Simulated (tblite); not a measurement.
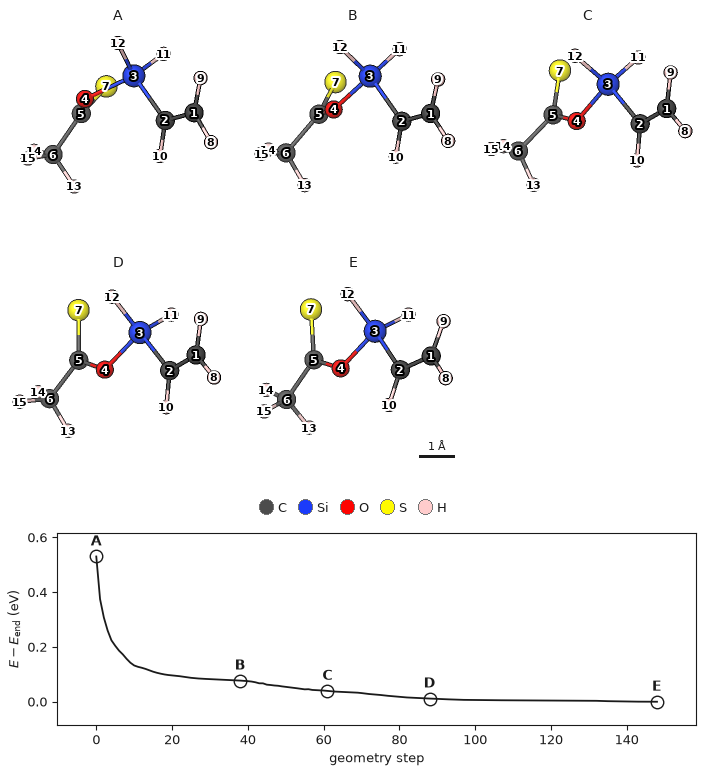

Frames of a relaxation of C4H8OSSi, marked on the history of the run. The picture is a ball-and-stick view, seen from a free direction.

All numbers below come from GFN2-xTB geometry optimisation, gas phase (tblite). 

Describe the path.

The largest move after the best rigid fit is that of S7, 1.28 Å. By element the largest moves are S 1.28 Å, O 0.92 Å, H 0.67 Å, Si 0.34 Å, C 0.25 Å. Some distances before and after: Si3–S7 3.332 → 3.162 Å, O4–C5 1.377 → 1.310 Å, Si3–O4 1.721 → 1.664 Å, C2–Si3 1.839 → 1.875 Å. Among the angles between lasting bonds that change: C2–Si3–O4 109.3° → 99.3°, C2–Si3–H12 105.5° → 113.6°, H8–C1–H9 122.3° → 115.8°. Among other motions, groups turn about Si3–O4 by about 85°, C5–C6 by about 35°, O4–C5 by about 35°. The energy falls by 0.530 eV in 148 geometry steps. From step 0 to 38: O4 moves most (0.53 Å), energy −0.453 eV. From step 38 to 61: S7 moves most (0.54 Å), energy −0.038 eV. From step 61 to 88: S7 moves most (0.56 Å), energy −0.028 eV. From step 88 to 148: H atoms move most (0.42 Å), energy −0.012 eV.

Run time: the GFN2-xTB geometry optimisation behind this (15 atoms in its input) took 1.7 s of wall time on one thread of Arm Neoverse N1, with a peak memory of 0.18 GiB. The host was shared with other jobs.
